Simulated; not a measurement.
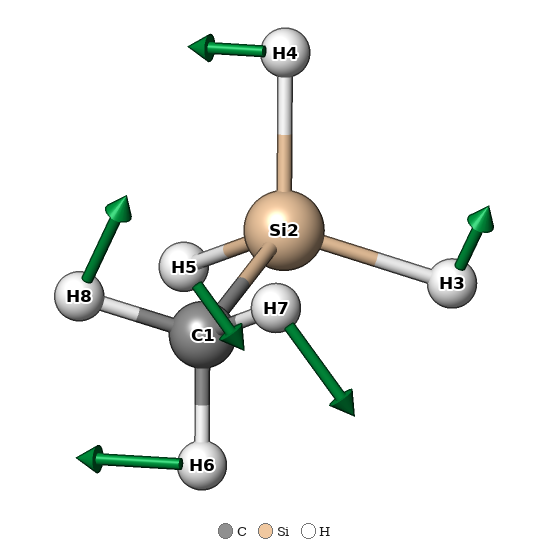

The arrows show one normal mode. Harmonic vibrations computed with RKS PBE0-D4/def2-TZVP at a stationary point of the same level.

Question: What kind of motion is it?

Answer: A torsion or out-of-plane motion in which bond lengths and bond angles hardly change.

Question: Estimate its harmonic wavenumber.

Answer: 198 cm⁻¹; it is mode 1 of 18 counted from the lowest.

Timing: a run of the PBE0-D4/def2-TZVP vibrational analysis behind this (8 atoms in its input) needed 23 s of wall time on 4 threads of Arm Neoverse V1. The host was shared with other jobs. The program was a development build.
